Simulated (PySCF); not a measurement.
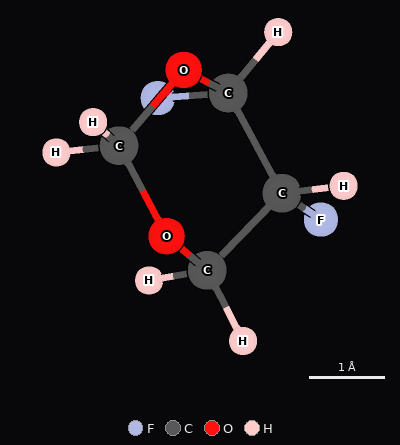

**Figure 1.** The input geometry (ball-and-stick view, seen at a tilt). Bond lengths as drawn: C–C 1.53 to 1.54 Å, C–F 1.37 to 1.38 Å, C–H 1.09 to 1.10 Å and C–O 1.38 to 1.42 Å.

# Spin–spin coupling calculation of C4H6F2O2

System: C4H6F2O2.
Method: PBE0/pcseg-1 indirect spin-spin coupling, non-relativistic, gas phase (PySCF 2.14.0).

Some settings of this run were made unusual or wrong on purpose. The geometry comes from this level: GFN2-xTB.

Input:
```
{"job": {"kind": "j", "xc": "PBE0", "basis": "pcseg-1", "scf": {"damp": 0.9, "max_cycle": 64}}, "charge": 0, "multiplicity": 1}
F     -2.034185     0.221650     1.265282
C     -1.121686     0.359168     0.254903
C     -0.753021    -0.997103    -0.352863
O      0.235769    -0.787521    -1.340116
C      1.375040    -0.199817    -0.802551
O      1.117427     1.068429    -0.225658
C      0.171321     1.011777     0.773992
F      0.653347     0.272795     1.834473
H     -1.562841     1.016676    -0.504225
H     -1.609169    -1.455095    -0.848937
H     -0.383081    -1.662101     0.440757
H      1.832434    -0.858125    -0.042683
H      2.069143    -0.020220    -1.624394
H      0.008825     2.029015     1.149854
```

The first line tells a small driver script what to run in PySCF; the rest is the geometry in Å.

Launch command:
```bash
OMP_NUM_THREADS=1 python <driver script> task.json out
```

What the program printed:
```
damping 0.90 in the first 6 cycles
final grid: 122688 points
cycle   1  E = -505.3908655844  dE =  1.310e+00  |g| = 8.382e-01  |ddm| = 3.687e+00
cycle   2  E = -505.4413394928  dE = -5.047e-02  |g| = 6.436e-01  |ddm| = 1.313e-01
cycle   3  E = -505.4707580164  dE = -2.942e-02  |g| = 4.959e-01  |ddm| = 1.016e-01
cycle   4  E = -505.4879561957  dE = -1.720e-02  |g| = 3.841e-01  |ddm| = 7.850e-02
cycle   5  E = -505.4980809215  dE = -1.012e-02  |g| = 2.997e-01  |ddm| = 6.063e-02
cycle   6  E = -505.4899018651  dE =  8.179e-03  |g| = 3.780e-01  |ddm| = 4.786e-01
cycle   7  E = -505.4640495315  dE =  2.585e-02  |g| = 5.394e-01  |ddm| = 6.210e-01
cycle   8  E = -505.5144863794  dE = -5.044e-02  |g| = 1.376e-02  |ddm| = 3.569e-01
cycle   9  E = -505.5145174040  dE = -3.102e-05  |g| = 5.907e-03  |ddm| = 1.390e-02
cycle  10  E = -505.5145240767  dE = -6.673e-06  |g| = 1.333e-03  |ddm| = 4.871e-03
cycle  11  E = -505.5145243182  dE = -2.415e-07  |g| = 6.321e-04  |ddm| = 1.504e-03
cycle  12  E = -505.5145243992  dE = -8.106e-08  |g| = 8.517e-05  |ddm| = 5.687e-04
cycle  13  E = -505.5145244004  dE = -1.131e-09  |g| = 3.172e-05  |ddm| = 9.173e-05
cycle  14  E = -505.5145244005  dE = -1.654e-10  |g| = 5.065e-06  |ddm| = 2.755e-05
converged SCF energy = -505.5145244005

Indirect spin-spin couplings (Hz)
  i      j    bonds     total        FC       PSO       DSO        SD
  0 F    1 C    1   -198.485  -242.485    24.453     1.099    18.449
  0 F    2 C    2     27.114    30.045    -3.299     0.126     0.242
  0 F    3 O    3      1.632     2.353     1.319     0.160    -2.200
  0 F    5 O    3     -0.476     1.067     0.268     0.174    -1.984
  0 F    6 C    2     25.127    27.345    -3.124     0.227     0.679
  0 F    7 F    3    -15.171    -3.703   -12.057     0.289     0.300
  0 F    8 H    2     47.231    42.599     8.517    -0.591    -3.295
  0 F    9 H    3     -0.249    -0.974     1.115    -0.069    -0.321
  0 F   10 H    3      0.663    -0.006     0.777     0.328    -0.436
  0 F   12 H    5      1.713     2.441     0.841    -1.564    -0.004
  0 F   13 H    3      1.902     1.074     1.132     0.050    -0.355
  1 C    2 C    1     52.109    52.484    -0.723     0.348         -
  1 C    3 O    2     -1.120    -1.569     0.494    -0.044         -
  1 C    4 C    3      5.058     5.055    -0.049     0.051         -
  1 C    5 O    2     -0.631    -0.941     0.352    -0.042         -
  1 C    6 C    1     59.578    60.065    -0.892     0.405         -
  1 C    7 F    2     26.972    24.052     0.906     0.216     1.798
  1 C    8 H    1    165.764   165.042    -0.733     1.455         -
  1 C    9 H    2     -2.532    -2.530    -0.122     0.119         -
  1 C   10 H    2     -2.003    -2.104    -0.109     0.210         -
  1 C   11 H    4      0.790     0.810     0.043    -0.062         -
  1 C   12 H    4     -0.667    -0.582     0.252    -0.337         -
  1 C   13 H    2      1.282     1.285    -0.149     0.146         -
  2 C    3 O    1     13.211    14.461    -1.089    -0.161         -
  2 C    4 C    2     -2.605    -2.409    -0.222     0.026         -
  2 C    5 O    3     -0.504    -0.516     0.017    -0.005         -
  2 C    6 C    2     -2.065    -2.169     0.007     0.097         -
  2 C    7 F    3      2.536     3.356    -0.899     0.146    -0.067
  2 C    8 H    2     -1.248    -1.254    -0.091     0.097         -
  2 C    9 H    1    160.012   159.177    -0.297     1.132         -
  2 C   10 H    1    154.317   153.362    -0.290     1.246         -
  2 C   11 H    3      2.867     2.795    -0.059     0.131         -
  2 C   12 H    3      8.206     8.437     0.335    -0.567         -
  2 C   13 H    3      2.727     2.873     0.270    -0.415         -
  3 O    4 C    1     17.494    15.962     1.699    -0.166         -
  3 O    6 C    3     -0.236    -0.227     0.006    -0.015         -
  3 O    7 F    4     -1.783    -1.013    -0.786     0.078    -0.062
  3 O    8 H    3     -0.025     0.038     0.011    -0.073         -
  3 O    9 H    2    -10.237    -9.489    -0.747    -0.001         -
  3 O   10 H    2     -2.519    -1.991    -0.565     0.036         -
  3 O   11 H    2     -2.944    -2.990    -0.001     0.047         -
  3 O   12 H    2    -12.796   -12.783    -0.032     0.018         -
  3 O   13 H    4     -0.236    -0.267    -0.203     0.234         -
  4 C    5 O    1     17.856    17.403     0.630    -0.176         -
  4 C    6 C    2     -2.521    -2.481    -0.088     0.048         -
  4 C    7 F    3      2.369     2.772    -0.435     0.118    -0.086
  4 C    8 H    4     -0.184    -0.141     0.083    -0.126         -
  4 C    9 H    3      6.517     6.749     0.311    -0.543         -
  4 C   10 H    3      1.550     1.524    -0.128     0.154         -
  4 C   11 H    1    174.451   173.626    -0.493     1.318         -
  4 C   12 H    1    170.457   169.781    -0.526     1.201         -
  4 C   13 H    3      5.698     5.927     0.319    -0.548         -
  5 O    6 C    1     17.699    15.227     2.672    -0.200         -
  5 O    7 F    2    -33.836   -15.144   -10.855    -0.022    -7.814
  5 O    8 H    3     -0.152    -0.035    -0.046    -0.070         -
  5 O    9 H    4     -0.161    -0.203    -0.187     0.229         -
  5 O   10 H    4     -0.375    -0.300    -0.162     0.088         -
  5 O   11 H    2     -3.170    -3.113    -0.057     0.000         -
  5 O   12 H    2    -13.261   -13.136    -0.098    -0.027         -
  5 O   13 H    2    -13.639   -13.706     0.091    -0.024         -
  6 C    7 F    1   -244.708  -262.870     2.434     1.240    14.486
  6 C    8 H    2      5.377     5.219    -0.139     0.297         -
  6 C    9 H    3      4.826     4.935     0.239    -0.347         -
  6 C   10 H    3      2.391     2.344    -0.142     0.189         -
  6 C   11 H    3      2.631     2.633    -0.102     0.100         -
  6 C   12 H    3      6.752     6.983     0.284    -0.515         -
  6 C   13 H    1    184.048   183.341    -0.832     1.539         -
  7 F    8 H    3     20.892    22.057     0.867    -1.850    -0.183
  7 F    9 H    4     -0.535     0.031     0.901    -1.310    -0.158
  7 F   10 H    4      1.027     0.830    -1.216     1.546    -0.134
  7 F   11 H    4      0.326    -0.348    -0.664     1.591    -0.253
  7 F   12 H    4     -0.397     0.210     1.019    -1.449    -0.175
  7 F   13 H    2     50.506    52.291     2.165    -0.381    -3.569
  8 H    9 H    3      3.624     3.448    -0.012     0.188         -
  8 H   10 H    3      8.128     8.997     1.620    -2.490         -
  8 H   11 H    5     -0.603    -0.008     1.144    -1.738         -
  8 H   12 H    5     -0.369     0.012     0.715    -1.096         -
  8 H   13 H    3      1.222     0.940    -0.103     0.385         -
  9 H   10 H    2    -10.193    -9.885     1.355    -1.663         -
  9 H   11 H    4     -1.002    -0.421     1.105    -1.685         -
  9 H   12 H    4     -0.515     0.141     1.388    -2.043         -
  9 H   13 H    4      0.437     1.066     1.281    -1.910         -
 10 H   11 H    4      0.899     0.160    -1.450     2.188         -
 10 H   12 H    4     -1.275    -0.654     1.162    -1.783         -
 10 H   13 H    4     -1.055    -0.435     1.188    -1.809         -
 11 H   12 H    2     -6.860    -6.529     1.439    -1.770         -
 11 H   13 H    4     -1.194    -0.482     1.279    -1.991         -
 12 H   13 H    4     -1.165    -0.512     1.366    -2.020         -
```

What the run reported:

| quantity | value |
| --- | --- |
| outcome | converged |
| total energy | −505.514524 hartree |
| HOMO | −8.20 eV |
| LUMO | 1.40 eV |
| dipole moment | 1.07 D |
| hardware | 1 CPU thread, shared host |
| wall time | 42 s |
| peak memory | 0.81 GiB |

Diagnosis:

Some settings of this run were drawn to be unusual or wrong. It converged; results that depend on the unusual settings are not reference values.

Hardware: one thread of Arm Neoverse V1. The machine was shared with other jobs.
